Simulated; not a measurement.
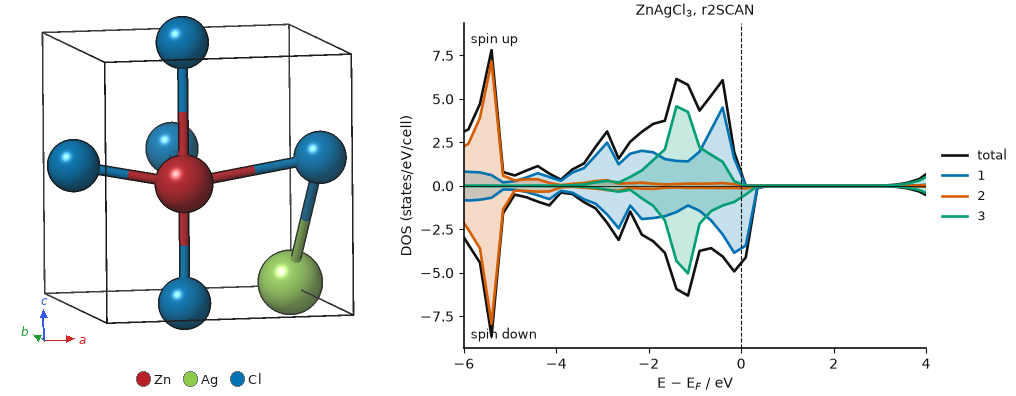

Density of states, beside the structure. Energies are counted from the Fermi level. The partial curves are projected on Löwdin-orthogonalised atomic shells. Spin-down states are drawn negative.

The material is ZnAgCl3, space group P1 (No. 1), 5 atoms in the cell, a cell with substituted atoms, cell charge +1 e.

DFT with r2SCAN, PAW plane waves, spin-polarised, 4×4×4 k mesh, Fermi-Dirac smearing of 0.048 eV.

Question: The numbered curves are projections. Which is which? The candidates: Ag, Cl, Zn.

Answer: 1 is Cl; 2 is Zn; 3 is Ag.

Question: Metal or insulator, and how many states lie at the Fermi level?

Answer: It is a metal. The density of states at the Fermi level isn't well fixed here: it changes fast, and within 0.3 eV it runs from 0.91 to 8.8 per eV and cell.

The structure was built from a prototype or by substitution, so it need not be a known phase. The atoms aren't at rest in this cell (largest force 3.3 eV/Å), so the relaxed material can differ. The cell carries a charge of +1 e on a uniform background.

Time and hardware: the run behind this (5 atoms in its input) needed 2.6 min on one thread (processor not recorded). The program was a development build.
